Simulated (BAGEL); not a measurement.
# C3H4BO+ (SMILES BOc1c[cH+]1) at 3 levels

Wanted: a comparison of 3 runs (HF/STO-3G, HF/3-21G, HF/6-31G*) of C3H4BO+. 

Program for the calculation: BAGEL 1.2.2.

1 further run of the same task is left out (set aside as unsound or not needed).

## Step 1: The structure to begin with

The species is C3H4BO+ (9 atoms), meant as a singlet with charge +1. SMILES: `BOc1c[cH+]1`. The B1–O2 distance was set to 1.820 Å, away from the relaxed value.

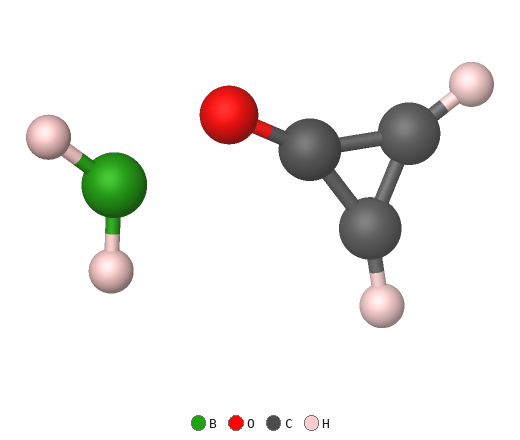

The structure, seen from a chosen angle (boron green, oxygen red, carbon dark grey, hydrogen pink).

## Step 2: A single-point energy at HF/STO-3G (density fitting with qzvpp-jkfit) (run 1)

hf.json reads:

```json
{ "bagel" : [

{
  "title" : "molecule",
  "basis" : "sto-3g",
  "df_basis" : "qzvpp-jkfit",
  "angstrom" : "true",
  "geometry" : [
    { "atom" : "B", "xyz" : [      -0.283543,       0.833083,       2.152383 ] },
    { "atom" : "O", "xyz" : [      -0.107640,       1.044060,       0.353130 ] },
    { "atom" : "C", "xyz" : [       0.042650,       0.127440,      -0.489370 ] },
    { "atom" : "C", "xyz" : [       0.179230,      -1.220260,      -0.849210 ] },
    { "atom" : "C", "xyz" : [       0.203160,      -0.256700,      -1.820990 ] },
    { "atom" : "H", "xyz" : [      -0.406623,       1.829313,       2.740033 ] },
    { "atom" : "H", "xyz" : [      -0.268203,      -0.236487,       2.622683 ] },
    { "atom" : "H", "xyz" : [       0.232570,      -2.261910,      -0.603970 ] },
    { "atom" : "H", "xyz" : [       0.286620,      -0.004600,      -2.859040 ] }
  ]
},

{
  "title" : "hf",
  "charge" : 1
},

{
  "title" : "print",
  "file" : "orbitals.molden",
  "orbitals" : "true"
}

]}
```

Command:

```sh
$ BAGEL_NUM_THREADS=1 BAGEL hf.json > hf.out
```

What it wrote:

```text
* using 1 threads per process

  ===============================================================
  ===============================================================

  *** Geometry ***

  { "atom" : "B", "xyz" : [     -0.535819,      1.574299,      4.067414 ] },
  { "atom" : "O", "xyz" : [     -0.203410,      1.972987,      0.667319 ] },
  { "atom" : "C", "xyz" : [      0.080597,      0.240827,     -0.924775 ] },
[... 5 lines of this table left out ...]
  { "atom" : "H", "xyz" : [      0.541633,     -0.008693,     -5.402803 ] },

  Number of auxiliary basis functions:      449

  Since a DF basis is specified, we compute 2- and 3-index integrals:
    o Being stored without compression. Storage requirement is 0.003 GB

  Number of basis functions:       29
  Number of electrons      :       35

    * METHOD: MOLECULE                             0.23

  *** RHF ***

  === Nuclear Repulsion ===
   135.1021996357

      * DIIS with orbital gradients will be used.

  === RHF iteration (sto-3g) ===
      0       -212.31061227          0.01900515           0.02
      1       -212.39627785          0.00912024           0.02
      2       -212.41332657          0.00199055           0.02
[... 10 lines of this table left out ...]
     13       -212.41464864          0.00000001           0.02
    * SCF iteration converged.

    * Permanent dipole moment:
           (   -0.019784,     0.685816,    -0.251319) a.u.

    * METHOD: HF                                   0.37

    * METHOD: PRINT                                0.01

  ===============================================================
```

Run time: 0.76 s. Hardware: 1 thread of Arm Neoverse N1, shared host; peak memory 0.084 GiB.

## Step 3: A single-point energy at HF/3-21G (density fitting with qzvpp-jkfit) (run 2)

input.json reads:

```json
{ "bagel": [

{
  "title": "molecule",
  "basis": "3-21g",
  "df_basis": "qzvpp-jkfit",
  "angstrom": true,
  "geometry": [
    { "atom": "B", "xyz": [      -0.283543,       0.833083,       2.152383 ] },
    { "atom": "O", "xyz": [      -0.107640,       1.044060,       0.353130 ] },
    { "atom": "C", "xyz": [       0.042650,       0.127440,      -0.489370 ] },
    { "atom": "C", "xyz": [       0.179230,      -1.220260,      -0.849210 ] },
    { "atom": "C", "xyz": [       0.203160,      -0.256700,      -1.820990 ] },
    { "atom": "H", "xyz": [      -0.406623,       1.829313,       2.740033 ] },
    { "atom": "H", "xyz": [      -0.268203,      -0.236487,       2.622683 ] },
    { "atom": "H", "xyz": [       0.232570,      -2.261910,      -0.603970 ] },
    { "atom": "H", "xyz": [       0.286620,      -0.004600,      -2.859040 ] }
  ]
},

{ "title": "hf", "charge": 1 },

{ "title": "print", "file": "orbitals.molden", "orbitals": true }

]}
```

Command:

```sh
$ BAGEL_NUM_THREADS=1 BAGEL input.json > input.out
```

What it wrote:

```text
* using 1 threads per process

  ===============================================================
  ===============================================================

  *** Geometry ***

  { "atom" : "B", "xyz" : [     -0.535819,      1.574299,      4.067414 ] },
  { "atom" : "O", "xyz" : [     -0.203410,      1.972987,      0.667319 ] },
  { "atom" : "C", "xyz" : [      0.080597,      0.240827,     -0.924775 ] },
[... 5 lines of this table left out ...]
  { "atom" : "H", "xyz" : [      0.541633,     -0.008693,     -5.402803 ] },

  Number of auxiliary basis functions:      449

  Since a DF basis is specified, we compute 2- and 3-index integrals:
    o Being stored without compression. Storage requirement is 0.010 GB

  Number of basis functions:       53
  Number of electrons      :       35

    * METHOD: MOLECULE                             0.24

  *** RHF ***

  === Nuclear Repulsion ===
   135.1021996357

      * DIIS with orbital gradients will be used.

  === RHF iteration (3-21g) ===
      0       -213.78978276          0.02072417           0.04
      1       -213.87471502          0.01280012           0.04
      2       -213.90230993          0.00280427           0.04
[... 11 lines of this table left out ...]
     14       -213.90448869          0.00000001           0.04
    * SCF iteration converged.

    * Permanent dipole moment:
           (   -0.034580,     0.906655,    -0.247823) a.u.

    * METHOD: HF                                   0.71

    * METHOD: PRINT                                0.02

  ===============================================================
```

It took 1.1 s on 1 thread of Arm Neoverse N1, shared host; peak memory 0.084 GiB.

## Step 4: The energy at HF/6-31G(d) (density fitting with qzvpp-jkfit, spherical functions) (run 3)

input.json reads:

```json
{ "bagel": [

{
  "title": "molecule",
  "basis": "6-31gs.json",
  "df_basis": "qzvpp-jkfit",
  "angstrom": true,
  "geometry": [
    { "atom": "B", "xyz": [   -0.283543,    0.833083,    2.152383 ] },
    { "atom": "O", "xyz": [   -0.107640,    1.044060,    0.353130 ] },
    { "atom": "C", "xyz": [    0.042650,    0.127440,   -0.489370 ] },
    { "atom": "C", "xyz": [    0.179230,   -1.220260,   -0.849210 ] },
    { "atom": "C", "xyz": [    0.203160,   -0.256700,   -1.820990 ] },
    { "atom": "H", "xyz": [   -0.406623,    1.829313,    2.740033 ] },
    { "atom": "H", "xyz": [   -0.268203,   -0.236487,    2.622683 ] },
    { "atom": "H", "xyz": [    0.232570,   -2.261910,   -0.603970 ] },
    { "atom": "H", "xyz": [    0.286620,   -0.004600,   -2.859040 ] }
  ]
},
{
  "title": "hf",
  "charge": 1
},
{
  "title": "print",
  "file": "orbitals.molden",
  "orbitals": true
}

]}
```

The basis set 6-31G* is read from a file made from the Basis Set Exchange's data (not shown).

Command:

```sh
$ BAGEL_NUM_THREADS=1 BAGEL input.json > input.out
```

What it wrote:

```text
* using 1 threads per process

  ===============================================================
  ===============================================================

  *** Geometry ***

  { "atom" : "B", "xyz" : [     -0.535819,      1.574299,      4.067414 ] },
  { "atom" : "O", "xyz" : [     -0.203410,      1.972987,      0.667319 ] },
  { "atom" : "C", "xyz" : [      0.080597,      0.240827,     -0.924775 ] },
[... 5 lines of this table left out ...]
  { "atom" : "H", "xyz" : [      0.541633,     -0.008693,     -5.402803 ] },

  Number of auxiliary basis functions:      449

  Since a DF basis is specified, we compute 2- and 3-index integrals:
    o Being stored without compression. Storage requirement is 0.022 GB

  Number of basis functions:       78
  Number of electrons      :       35

    * METHOD: MOLECULE                             0.32

  *** RHF ***

  === Nuclear Repulsion ===
   135.1021996357

      * DIIS with orbital gradients will be used.

  === RHF iteration (6-31gs.json) ===
      0       -214.97573061          0.01743985           0.06
      1       -215.07589275          0.01135869           0.06
      2       -215.12197810          0.00237849           0.06
[... 11 lines of this table left out ...]
     14       -215.12498402          0.00000001           0.06
    * SCF iteration converged.

    * Permanent dipole moment:
           (   -0.033445,     0.878619,    -0.242117) a.u.

    * METHOD: HF                                   1.09

    * METHOD: PRINT                                0.04

  ===============================================================
```

It took 1.6 s on 1 thread of Arm Neoverse N1, shared host; peak memory 0.1 GiB.

## Step 5: Overview of the runs

| run | level | energy (Eh) | HOMO energy (eV) | LUMO energy (eV) | HOMO–LUMO gap (eV) | wall time |
| --- | --- | --- | --- | --- | --- | --- |
| 1 | HF/STO-3G (density fitting with qzvpp-jkfit) | -212.414649 | -16.23 | -0.53 | 15.69 | 0.76 s |
| 2 | HF/3-21G (density fitting with qzvpp-jkfit) | -213.904489 | -17.78 | -3.38 | 14.39 | 1.1 s |
| 3 | HF/6-31G* (density fitting with qzvpp-jkfit, spherical functions) | -215.124984 | -17.78 | -3.04 | 14.74 | 1.6 s |

## Step 6: Results

| quantity | value |
| --- | --- |
| run 3: total energy | -215.12498 Eh |
| run 3: HOMO energy | -17.78 eV |
| run 3: LUMO energy | -3.04 eV |
| run 3: HOMO–LUMO gap | 14.74 eV |

The HOMO–LUMO gap runs from 14.39 eV (HF/3-21G) to 15.69 eV (HF/STO-3G). In run 1 the basis is minimal, so the values are rough. All runs together took 3.5 s, the longest 1.6 s.
